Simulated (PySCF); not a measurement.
Single-point calculation, with input and output: CH3ORa (charge +1)

System: CH3ORa, charge +1.
Method: RKS PBE, Ra CRENBL with ECP78, O def2-SVP, C def2-SVP, H def2-SVP; non-relativistic Hamiltonian with a scalar-relativistic core potential; density fitting (PySCF 2.14.0).

It belongs to a series of runs on one base structure; here: finer grid at the relaxed geometry.

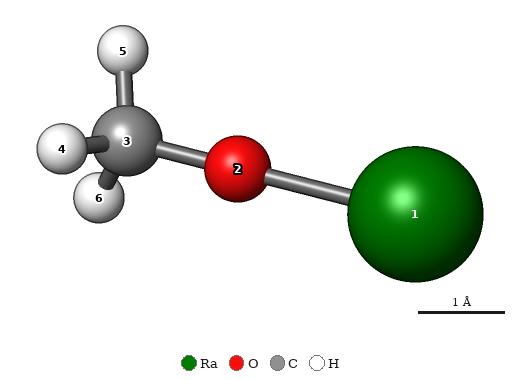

**Figure 1.** The input geometry (ball-and-stick view, seen at an oblique angle; atoms are numbered from 1 in the order of the input). Sticks mark near contacts. Bond lengths as drawn: C–H 1.11 Å, C–O 1.41 Å and O–Ra 2.26 Å.

**The input**
```python
mol = gto.M(atom='''
Ra    -0.00000    -0.00000    -0.29309
O      0.00002     0.00001     1.96236
C      0.00004     0.00002     3.36883
H     -1.03598     0.00003     3.77885
H      0.51805    -0.89720     3.77884
H      0.51807     0.89725     3.77882''',
    basis={'Ra': 'CRENBL', 'O': 'def2-SVP', 'C': 'def2-SVP', 'H': 'def2-SVP'},
    ecp={'Ra': 'CRENBL'},
    charge=1, spin=0)
mf = dft.RKS(mol, xc='PBE')
mf.grids.atom_grid = (75, 302)  # f atoms: at least (60, 302), unpruned
mf = mf.density_fit()  # Ra AutoAux, O def2-universal-JKFIT, C def2-universal-JKFIT, H def2-universal-JKFIT
mf.conv_tol = 1e-09; mf.max_cycle = 55
mf.kernel(dm0)
```

The script is an equivalent of the set-up of the self-consistent field. The run itself was carried out by a driver, which started from the orbitals of the step before it where there was one and computed the further properties.

Launched with:
```bash
OMP_NUM_THREADS=2 python <driver script>
```

**The program's output**
```
init E= -138.846550880397
  HOMO = -0.332626422429482  LUMO = -0.237159323731763  gap/eV = 2.59779
cycle= 1 E= -138.846550946874  delta_E= -6.65e-08  |g|= 0.000338  |ddm|= 0.00166
  HOMO = -0.332525779873558  LUMO = -0.237162515458991  gap/eV = 2.59497
cycle= 2 E= -138.846550783708  delta_E= 1.63e-07  |g|= 0.000937  |ddm|= 0.0016
  HOMO = -0.33261189374473  LUMO = -0.237159700006835  gap/eV = 2.59739
cycle= 3 E= -138.84655096711  delta_E= -1.83e-07  |g|= 7.75e-05  |ddm|= 0.00128
  HOMO = -0.332605286864682  LUMO = -0.237161457539113  gap/eV = 2.59716
cycle= 4 E= -138.846550968567  delta_E= -1.46e-09  |g|= 7.26e-06  |ddm|= 0.000101
  HOMO = -0.332605722998152  LUMO = -0.237161211259782  gap/eV = 2.59718
cycle= 5 E= -138.846550968579  delta_E= -1.21e-11  |g|= 2.81e-06  |ddm|= 1.24e-05
  HOMO = -0.332604922337329  LUMO = -0.237161202167233  gap/eV = 2.59716
Extra cycle  E= -138.846550968573  delta_E= 6.11e-12  |g|= 5.73e-06  |ddm|= 1.12e-05
converged SCF energy = -138.846550968573
```

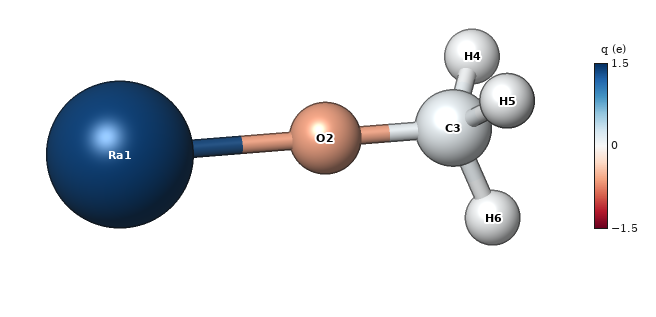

**Figure 2.** Mulliken charges, as the colour of each atom (ball-and-stick view, seen at a tilt; atoms are numbered from 1 in the order of the input). By element: Ra +1.40, O −0.63, C +0.11 and H +0.04 e.

**Key numbers**

```csv
quantity,value
outcome,converged
total energy,−138.846551 hartree
HOMO,−9.05 eV
LUMO,−6.45 eV
largest force (length of the vector),0.016 eV/Å
hardware,"2 threads of AMD EPYC (Zen 5), 24 GiB of memory available, shared host"
wall time,3.8 s (CPU time 7.6 s)
peak memory,0.82 GiB
```
